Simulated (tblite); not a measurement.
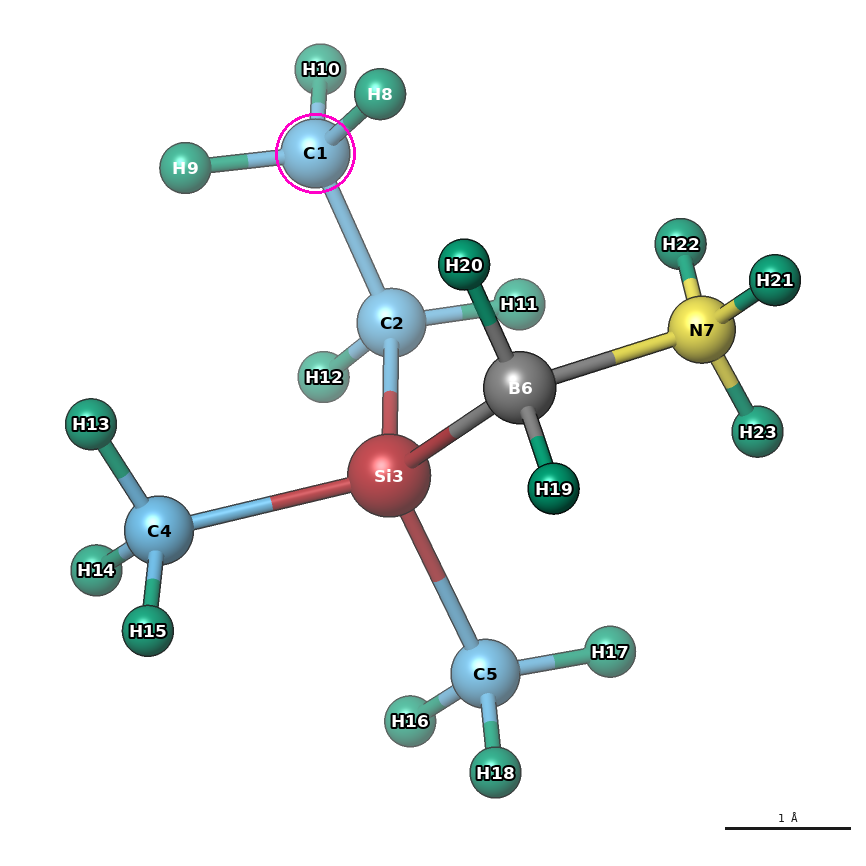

Orthographic view. Depth is shown by fading: the farther an atom, the more it takes the colour of the background. Computed geometry: GFN2-xTB optimisation. A GFN2-xTB frequency run at this geometry shows a minimum.

### Name the neighbours of the circled atom.

The circled atom is C1; it is bonded to C2, H8, H9, H10.

### Of C5 and H18, which is nearer the viewer?

H18; the bond to C5 points away from the viewer, so it looks shorter than its 1.09 Å.

### What is the shortest path along bonds from the circled atom to H15?

C1–C2–Si3–C4–H15, 4 bonds; through space the two are 4.61 Å apart.

Run time: the GFN2-xTB harmonic vibrations run behind this (23 atoms in its input) needed 1.7 s of wall time on one thread of Arm Neoverse N1, with a peak memory of 0.18 GiB. The host was shared with other jobs, which can slow a run.
